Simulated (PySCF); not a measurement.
**Geometry relaxation of Si₂PH₆F**

Si₂PH₆F, SMILES FP([SiH3])[SiH3], computed with PBE0-D3(BJ)/def2-SVPD geometry optimisation, gas phase (PySCF 2.14.0).

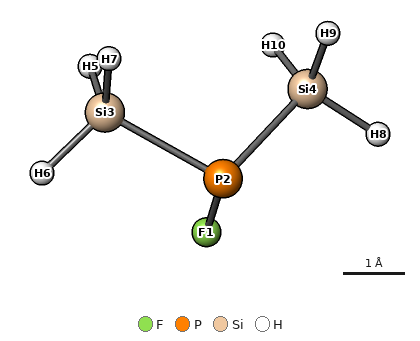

The starting structure (ball-and-stick view, seen at a tilt; atoms are numbered from 1 in the order of the input). Bond lengths as drawn: F–P 1.66 Å, H–Si 1.46 to 1.47 Å and P–Si 2.25 Å.

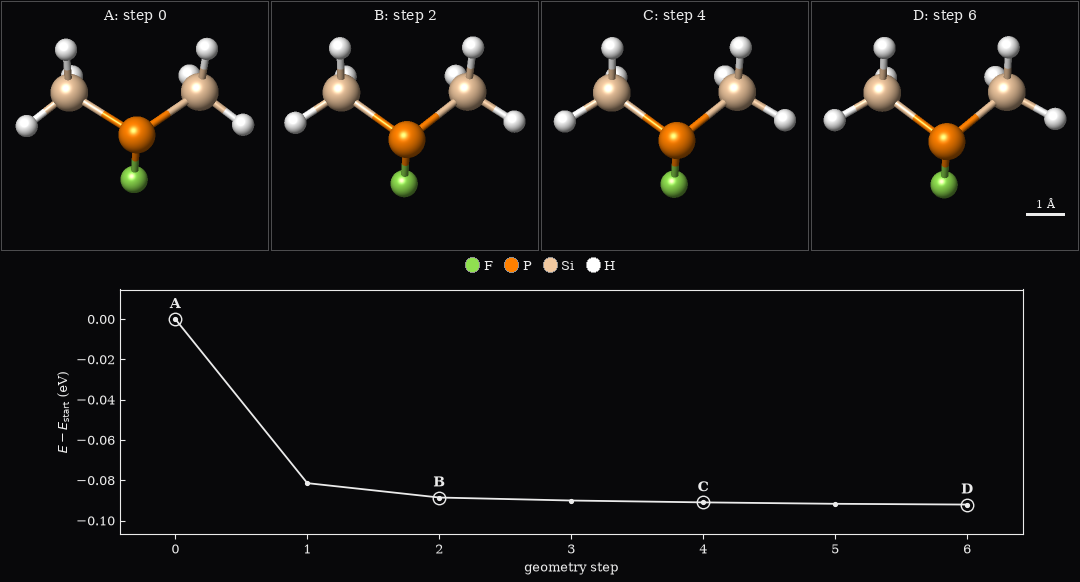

Frames of the relaxation (ball-and-stick view, seen on its broad side) above the curves, on which the letters mark them (steps are counted from 0).

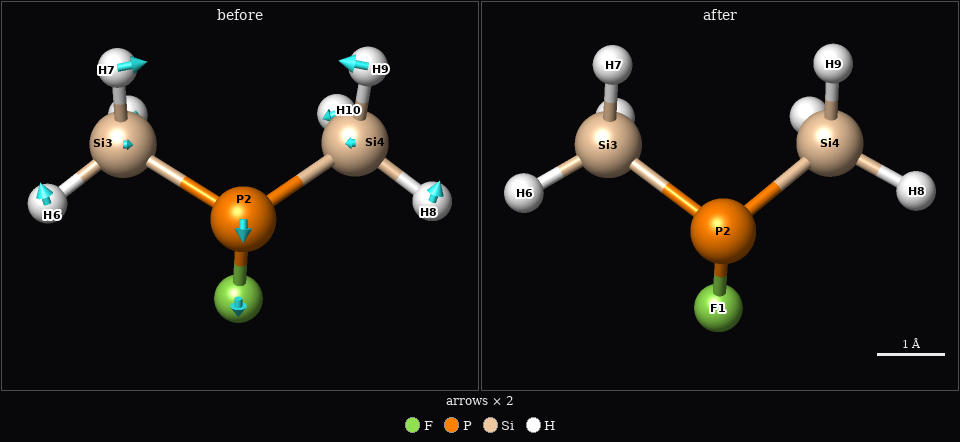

Before (left) and after (right) the relaxation, at one scale (ball-and-stick view, seen on its broad side). The teal arrows give the displacements, magnified 2 times. The energy falls by 0.092 eV in 6 geometry steps. Largest force component: 0.54 eV/Å at the start, 0.011 eV/Å at the end. The largest moves after the best rigid fit, 0.23 Å, are those of H7 and H9. Largest moves by element: H 0.23 Å, P 0.18 Å, F 0.16 Å, Si 0.08 Å. Among the contacts that change: Si3–H6 1.462 → 1.491 Å, Si3–H5 1.466 → 1.493 Å, P2–Si3 2.251 → 2.277 Å, F1–P2 1.660 → 1.670 Å. Among the angles that change: Si3–P2–Si4 102.7° → 95.0°, F1–P2–Si3 96.6° → 98.9°, P2–Si4–H8 106.6° → 108.9°. (Atoms are counted from 1 in the order of the input.)

These pictures come from the run below.

**Input file**
```
{"job": {"xc": "PBE0", "basis": "def2-SVPD", "d3": "d3bj", "grid": 2, "kind": "geom"}, "charge": 0, "multiplicity": 1}
F     -1.798283    -0.733241    -0.936334
P     -0.998038    -0.587929     0.510218
Si    -0.602018     1.623781     0.367216
Si     0.949044    -1.484506    -0.176426
H      0.153748     2.015049    -0.826151
H     -1.907013     2.283494     0.359219
H      0.154495     1.949470     1.574338
H      0.664743    -2.870507    -0.545687
H      1.829090    -1.409274     0.987602
H      1.554233    -0.786336    -1.313995
```

The first line tells a small driver script what to run in PySCF; the rest is the geometry in Å.

Run as:
```bash
OMP_NUM_THREADS=1 python <driver script> task.json out
```

**What the program printed**
```
step   0  E = -1022.97238714  max force = 0.010507
step   1  E = -1022.97537803  max force = 0.003860
step   2  E = -1022.97564046  max force = 0.001155
step   3  E = -1022.97569522  max force = 0.000332
step   4  E = -1022.97572899  max force = 0.000691
step   5  E = -1022.97575503  max force = 0.000612
step   6  E = -1022.97576884  max force = 0.000221
optimisation converged
```

**Trajectory as extended XYZ (Å, eV, eV/Å), 7 frames, from step=0 to step=6**
```
10
Properties=species:S:1:pos:R:3:forces:R:3 step=0 energy=-27836.49651
F    -1.7983   -0.7332   -0.9363   -0.3252  -0.1004  -0.3786
P    -0.9980   -0.5879    0.5102   -0.2390  -0.1684   0.3155
Si   -0.6020    1.6238    0.3672    0.1419  -0.3619  -0.0909
Si    0.9490   -1.4845   -0.1764   -0.2065   0.3416   0.0273
H     0.1537    2.0151   -0.8262    0.2785   0.1258  -0.4311
H    -1.9070    2.2835    0.3592   -0.4921   0.2517   0.0539
H     0.1545    1.9495    1.5743    0.3030   0.2156   0.5197
H     0.6647   -2.8705   -0.5457   -0.0956  -0.5403  -0.0853
H     1.8291   -1.4093    0.9876    0.4239  -0.0296   0.4810
H     1.5542   -0.7863   -1.3140    0.2113   0.2659  -0.4115
10
Properties=species:S:1:pos:R:3:forces:R:3 step=1 energy=-27836.57790
F    -1.8892   -0.7748   -1.0063    0.1574   0.0423   0.1985
P    -1.1055   -0.6409    0.4734   -0.0517  -0.0017  -0.1330
Si   -0.5670    1.5667    0.3666   -0.1385   0.1043  -0.0044
Si    0.9353   -1.4205   -0.1605   -0.0058  -0.1680  -0.0494
H     0.2085    1.9409   -0.8538   -0.0073  -0.0288   0.0082
H    -1.8584    2.3144    0.4033    0.0400   0.0391  -0.0178
H     0.2223    1.8841    1.5952    0.0180  -0.0653  -0.0071
H     0.7399   -2.8582   -0.5112    0.0550   0.0144  -0.0232
H     1.8310   -1.3203    1.0314   -0.0399   0.0533   0.0133
H     1.5321   -0.6864   -1.3160   -0.0270   0.0106   0.0148
10
Properties=species:S:1:pos:R:3:forces:R:3 step=2 energy=-27836.58504
F    -1.8769   -0.7700   -1.0054    0.0210   0.0012   0.0400
P    -1.1062   -0.6419    0.4744   -0.0121   0.0056  -0.0594
Si   -0.5763    1.5696    0.3663   -0.0352   0.0232   0.0204
Si    0.9326   -1.4289   -0.1626   -0.0010  -0.0477   0.0093
H     0.2012    1.9322   -0.8551   -0.0035  -0.0106  -0.0073
H    -1.8536    2.3394    0.4073    0.0166   0.0072  -0.0045
H     0.2265    1.8617    1.5916    0.0145  -0.0193   0.0018
H     0.7651   -2.8692   -0.5137    0.0168   0.0109  -0.0045
H     1.8163   -1.3024    1.0350   -0.0052   0.0225   0.0087
H     1.5204   -0.6854   -1.3156   -0.0118   0.0069  -0.0045
10
Properties=species:S:1:pos:R:3:forces:R:3 step=3 energy=-27836.58653
F    -1.8793   -0.7720   -1.0127   -0.0087  -0.0045  -0.0093
P    -1.1135   -0.6451    0.4674   -0.0159  -0.0040  -0.0151
Si   -0.5783    1.5655    0.3663    0.0141  -0.0078   0.0131
Si    0.9297   -1.4272   -0.1613    0.0053   0.0116   0.0171
H     0.1984    1.9207   -0.8579   -0.0044   0.0016  -0.0058
H    -1.8441    2.3519    0.4147    0.0009   0.0024   0.0048
H     0.2371    1.8367    1.5886    0.0047  -0.0027  -0.0018
H     0.7853   -2.8699   -0.5087    0.0044  -0.0014   0.0039
H     1.8042   -1.2771    1.0407    0.0015   0.0064  -0.0005
H     1.5095   -0.6783   -1.3150   -0.0019  -0.0017  -0.0064
10
Properties=species:S:1:pos:R:3:forces:R:3 step=4 energy=-27836.58745
F    -1.8845   -0.7753   -1.0268   -0.0104  -0.0019  -0.0248
P    -1.1248   -0.6499    0.4553   -0.0190  -0.0105   0.0096
Si   -0.5785    1.5586    0.3662    0.0302  -0.0190  -0.0007
Si    0.9268   -1.4217   -0.1589    0.0052   0.0355   0.0089
H     0.1938    1.9121   -0.8614   -0.0054   0.0074  -0.0023
H    -1.8330    2.3612    0.4286   -0.0060   0.0001   0.0104
H     0.2510    1.8070    1.5840   -0.0012   0.0061  -0.0017
H     0.8068   -2.8687   -0.4960   -0.0011  -0.0073   0.0091
H     1.7911   -1.2450    1.0471    0.0047  -0.0032  -0.0035
H     1.5005   -0.6731   -1.3159    0.0030  -0.0072  -0.0048
10
Properties=species:S:1:pos:R:3:forces:R:3 step=5 energy=-27836.58816
F    -1.8880   -0.7776   -1.0487   -0.0015   0.0028  -0.0224
P    -1.1383   -0.6556    0.4382   -0.0137  -0.0104   0.0179
Si   -0.5788    1.5504    0.3660    0.0236  -0.0157  -0.0095
Si    0.9243   -1.4146   -0.1558    0.0025   0.0315  -0.0014
H     0.1846    1.9097   -0.8657   -0.0051   0.0064   0.0002
H    -1.8227    2.3672    0.4508   -0.0071  -0.0017   0.0110
H     0.2665    1.7746    1.5778   -0.0038   0.0090  -0.0007
H     0.8292   -2.8676   -0.4742   -0.0031  -0.0074   0.0102
H     1.7777   -1.2078    1.0533    0.0053  -0.0071  -0.0035
H     1.4947   -0.6735   -1.3196    0.0030  -0.0073  -0.0020
10
Properties=species:S:1:pos:R:3:forces:R:3 step=6 energy=-27836.58853
F    -1.8852   -0.7768   -1.0673    0.0052   0.0045  -0.0111
P    -1.1455   -0.6589    0.4251   -0.0040  -0.0048   0.0107
Si   -0.5802    1.5462    0.3661    0.0070  -0.0050  -0.0063
Si    0.9243   -1.4107   -0.1537    0.0007   0.0114  -0.0036
H     0.1738    1.9153   -0.8685   -0.0036   0.0011   0.0003
H    -1.8204    2.3670    0.4697   -0.0039  -0.0023   0.0064
H     0.2747    1.7581    1.5733   -0.0026   0.0062  -0.0005
H     0.8408   -2.8685   -0.4547   -0.0021  -0.0034   0.0065
H     1.7720   -1.1862    1.0561    0.0036  -0.0045  -0.0021
H     1.4949   -0.6803   -1.3241   -0.0003  -0.0032  -0.0002
```

**Summary**

```csv
quantity,value
outcome,converged
total energy,−1022.975769 hartree
dipole moment,1.68 D
point group,Cs
hardware,"1 CPU thread, shared host"
wall time,55 s
peak memory,0.58 GiB
```

Hardware used: one thread of Arm Neoverse V1. The machine was shared with other jobs.
